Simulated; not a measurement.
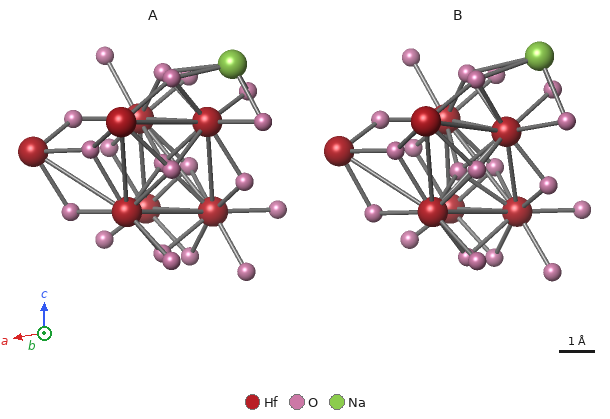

Two geometries of a defect cell of composition Hf₃₂O₆₄Na (cell charge −1), drawn at one scale. One is the start of a relaxation, the other its converged end. The picture is a ball-and-stick view of the atoms within 4.2 Å of the atom that moves most (axes of the cell of the calculation (origin shifted)), seen from a free direction.

Computed with an electronic-structure code, DFT, PBEsol, PAW, plane waves. Settings: plane-wave cutoff 420 eV; k-point mesh 1 × 1 × 1; mesh shifted by (0.25, 0.25, 0.25); collinear spin; atoms relaxed in a fixed cell; force threshold 0.03 eV/Å; at most 80 steps.

Q: Which of the two is the end point?

A: Structure B is the relaxed one. After 13 geometry steps the energy has fallen by 3.526 eV per cell of the calculation. Largest force component: 7.6 eV/Å at the start, 0.018 eV/Å at the end. An O atom moves most: 0.37 Å roughly along [3 0 −2]. Largest moves by element: O 0.37 Å, Hf 0.36 Å, Na 0.28 Å. The cell stays as it was. Near-neighbour distances that change, for instance: Hf–Na 1.949 → 2.491 Å, Hf–Hf 3.505 → 3.178 Å, Hf–Hf 3.379 → 3.112 Å, Hf–Hf 3.412 → 3.171 Å. Bond angles that change, for instance: Hf–O–Hf 133.3° → 147.4°, Hf–O–Hf 101.3° → 90.1°, Hf–O–Hf 106.0° → 96.1°. The program noted that the starting moments weren't kept. The run may lie on a higher electronic state than the lowest, so the end point isn't shown to be the ground-state structure.

Limits of the set-up: the cell is charged, on a uniform background, and energies carry no finite-size correction.

The PBEsol relaxation behind this (97 atoms in its input) took 50 s of wall time on one NVIDIA GB300 GPU, with 8 threads of Arm Neoverse V2. The command was `dft run in.yaml --threads 8 --pin off --max-ram 118750MiB --runs-dir r --events-out ev --progress --plain --backend cuda --devices 0,`. The host was shared, and the program was a development build.
